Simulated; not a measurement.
Run report: ReI3, single-point calculation (part 1 of 2)

System: ReI3 (Pm-3m, 4 atoms in the cell).
Method: DFT PBE, scalar-relativistic, plane waves, PAW, spin-polarised.

The structure was built on a prototype by a generator; it need not be a known phase. It belongs to a series of runs on one base structure; here: random orbitals: pairs, low filling. Figures and captions count atoms from 1; the log counts them from 0 in places.

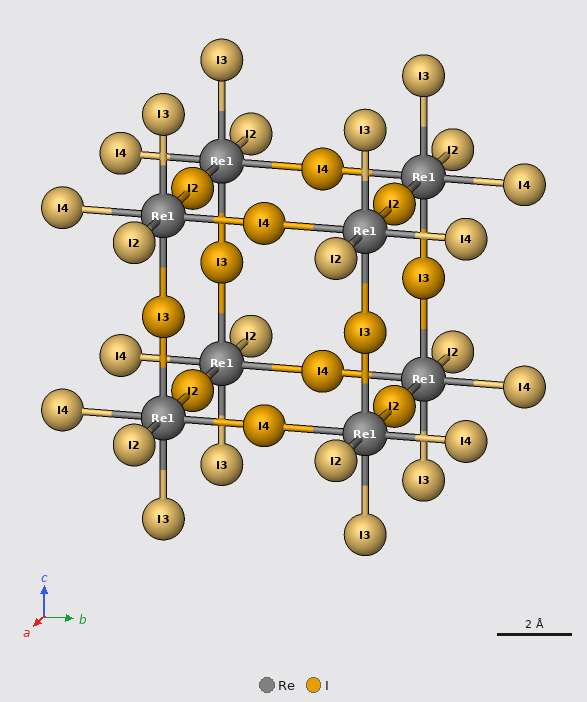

**Figure 1.** The structure (ball-and-stick view of the cell of the calculation, seen slightly off an axis; neighbours outside the cell are drawn fainter; atoms are numbered from 1 in the order of the input). An atom can appear more than once, as a periodic image. Near neighbours in the periodic cell (some may lie outside the picture): Re has 6 I at 2.85 Å; I has 2 Re at 2.85 Å.

Key numbers

| quantity | value |
| --- | --- |
| outcome | converged |
| space group (tolerance 0.01 Å) | Pm-3m (221) |
| electrons treated | 66 |
| free energy | −33404.4758 eV |
| Fermi energy | 4.547 eV |
| gap on the k-point mesh | none (metallic) |
| net moment of the cell | 3.50 μB |
| integrated absolute moment | 3.66 μB |
| pressure | −1.79 GPa |
| largest force (length of the vector) | under 0.001 eV/Å |
| hardware | 2 threads of Arm Neoverse V2, 112 GiB of memory available, shared host |
| wall time | 44 s (CPU time 84 s) |
| peak memory | 0.73 GiB |

Notes

Warnings of the run: the typed occupations were not kept; the occupation matrices lower the symmetry. Spin–orbit coupling is left out, which matters for Re.

Input file
```yaml
crystal:
  lattice:
    - [5.69748454, 0.0, 0.0]
    - [0.0, 5.69748454, 0.0]
    - [0.0, 0.0, 5.69748454]
  atoms:
    - { symbol: Re, position: [0.0, 0.0, 0.0], spin: 2.0 }
    - { symbol: I, position: [0.5, 0.0, 0.0] }
    - { symbol: I, position: [0.0, 0.0, 0.5] }
    - { symbol: I, position: [0.0, 0.5, 0.0] }
basis:
  ecutwfc: 420
  ecutrho_ratio: 4
kpoints:
  mp_grid: { grid: [4, 4, 4] }
hamiltonian:
  xc: pbe
  hubbard:
    sites:
      - { site: 0, l: d, u_eff: 0.0, starting_ns: [{ spin: up, occupation_matrix: s0up }, { spin: down, occupation_matrix: s0down }] }
    occupation_matrices:
      s0up:
        matrix:
          - [0.97, 0.0, 0.0, 0.0, 0.0]
          - [0.0, 0.02, 0.0, 0.0, 0.0]
          - [0.0, 0.0, 0.02, 0.0, 0.0]
          - [0.0, 0.0, 0.0, 0.97, 0.0]
          - [0.0, 0.0, 0.0, 0.0, 0.97]
      s0down:
        matrix:
          - [0.25587, 0.0, 0.41042, 0.0, 0.0]
          - [0.0, 0.02, 0.0, 0.0, 0.0]
          - [0.41042, 0.0, 0.73413, 0.0, 0.0]
          - [0.0, 0.0, 0.0, 0.02, 0.0]
          - [0.0, 0.0, 0.0, 0.0, 0.02]
    ns_hold: { iters: 5 }
scf:
  occupations: { method: gaussian, width: 0.05 }
  lower_state_search: "off"
  max_iter: 150
output:
  forces: true
  stress: true
  eigenvalues: true
  populations: true
  hubbard: { sites: [{ site: 0, l: d }] }
magnetization:
  spin_polarized: true
```

Launch command:
```bash
dft run input.yaml --threads 2 --pin off --max-ram 3072MiB --backend cpu --events-out ev --progress --plain --runs-dir out
```

The program's output
```
Warning: crystal.symmetry: narrowed to the stabiliser of the occupation matrices — unitary ops 48 → 4; lowered by the specified shell (site 0, l: d); largest admitted image defect 4.4e-16, smallest excluded 7.1e-1 — at a splitting's scale: the group the occupation matrices' own texture admits
Re: projections on atomic orbitals take those of the free atom [Kr 4d10 4f14] 5s2 5p6 5d5 6s2, of charge +0.00 (hamiltonian.pseudopotentials.projection_atoms); the dataset's partial waves leave at most 7.1e-5 of an orbital's norm unspanned inside its sphere
I: projections on atomic orbitals take those of the free atom [Kr] 4d10 5s2 5p5, of charge +0.00 (hamiltonian.pseudopotentials.projection_atoms); the dataset's partial waves leave at most 9.4e-6 of an orbital's norm unspanned inside its sphere
Engine: dft, aarch64-unknown-linux-gnu
Pseudopotentials: kind: paw
Pseudopotential: Re, paw, valence charge 15, recommended cutoff 420 eV (normal), Re.paw
Pseudopotential: I, paw, valence charge 17, recommended cutoff 420 eV (normal), I.paw
Functional definition: PBE
  parameter kappa = 0.804
  parameter beta = 0.06672455060314922
  exchange = pbe_x(kappa = kappa, mu = beta*pi^2/3)
  correlation = pbe_c(beta = beta)
Crystal: 4 atoms, lattice volume = 184.948 Å³
Basis set: ecut = 420 eV, 3695 PW (Γ), exchange–correlation on 80×80×80 points (8 copies of the dense FFT grid, shifted against one another)
Bands: 41, of which v1, the nominal top of the filled ones, is band 33 counted from 1 (32 counted from 0)
Symmetry: 4 space group operations
k-points: 30 of 64
Non-local potential: Re, projectors of the file, l = 0: 3, l = 1: 2, l = 2: 2, l = 3: 1
Non-local potential: I, projectors of the file, l = 0: 2, l = 1: 2, l = 2: 2, l = 3: 2
PAW form: soft (Blöchl's): semilocal exchange-correlation on the pseudo side does not see the compensation charge
PAW one-centre angular grid: Re, 590 points (default); XC on 64 Gauss nodes
PAW one-centre angular grid: I, 590 points (default); XC on 64 Gauss nodes
Initial density: superposition of atomic densities (chi_scale 0.1, normalization cell, long waves kept (reshape's long-wave potential 0.01 eV rms))
Starting moments: Σ|m| = 2 μB on 1 of 4 sites
Initial wavefunctions: pseudopotential atomic-orbital guess
Functional: x = pbe(κ = 0.804, μ = 0.2195149727645171), c = pbe(β = 0.06672455060314922)
```
